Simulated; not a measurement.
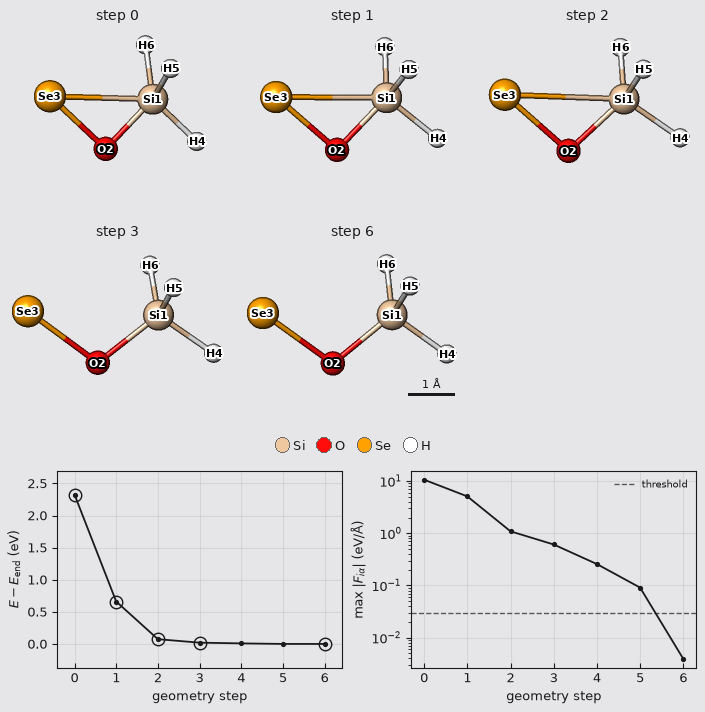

Frames of a relaxation of SiH3SeO (charge −1), marked on the history of the run. A ball-and-stick model, seen at a tilt.

It is one of the separated reactants of a reaction.

Theory: RKS PBE-D4/def2-SVPD.

The input:
```yaml
crystal:
  periodic: [false, false, false]
  atoms:
    - {symbol: Si, position_ang: [-0.172539, 0.270322, -0.149831]}
    - {symbol: O, position_ang: [-0.286682, -1.211917, -0.232618]}
    - {symbol: Se, position_ang: [1.031924, -1.382039, 0.893802]}
    - {symbol: H, position_ang: [-1.221017, 0.393680, -1.045320]}
    - {symbol: H, position_ang: [1.168769, 0.955229, -0.723253]}
    - {symbol: H, position_ang: [-0.520454, 0.974725, 1.257220]}
basis:
  gaussian: {orbitals: def2-SVPD}
total_charge: -1
hamiltonian: {xc: pbe, dispersion: d4}
relax: {f_tol: 0.03, max_steps: 250}
```

Run as
```bash
dft run in.yaml --threads 2 --pin off --events-out ev --progress --plain --max-ram 4352MiB
```

What happens along the run?

Answer. Se3 moves most after the best rigid fit: 0.49 Å. Largest moves by element: Se 0.49 Å, H 0.34 Å, O 0.18 Å, Si 0.10 Å. Among the contacts that change: Si1–Se3 2.296 → 2.882 Å, O2–Se3 1.743 → 1.958 Å, Si1–O2 1.489 → 1.671 Å, Si1–H4 1.384 → 1.528 Å. Among the angles between lasting bonds that change: O2–Si1–H4 89.7° → 105.1°, Si1–O2–Se3 90.2° → 104.9°, H4–Si1–H5 111.2° → 106.2°. After 6 geometry steps the energy has fallen by 2.325 eV. The largest force component goes from 11 to 0.0039 eV/Å. The run took 16 s on 2 threads of Arm Neoverse V1, with other jobs on the host. From step 0 to 1: Se3 moves most (0.19 Å), energy −1.665 eV. From step 1 to 2: H4 moves most (0.17 Å), energy −0.586 eV. From step 2 to 3: Se3 moves most (0.16 Å), energy −0.054 eV. From step 3 to 6: H atoms move most (0.05 Å), energy −0.020 eV.

| step | E − E(0), eV | largest force component, eV/Å |
| --- | --- | --- |
| 0 | 0.0000 | 10.6172 |
| 1 | -1.6646 | 5.0870 |
| 2 | -2.2508 | 1.0895 |
| 3 | -2.3049 | 0.6092 |
| 4 | -2.3162 | 0.2567 |
| 5 | -2.3245 | 0.0910 |
| 6 | -2.3249 | 0.0039 |
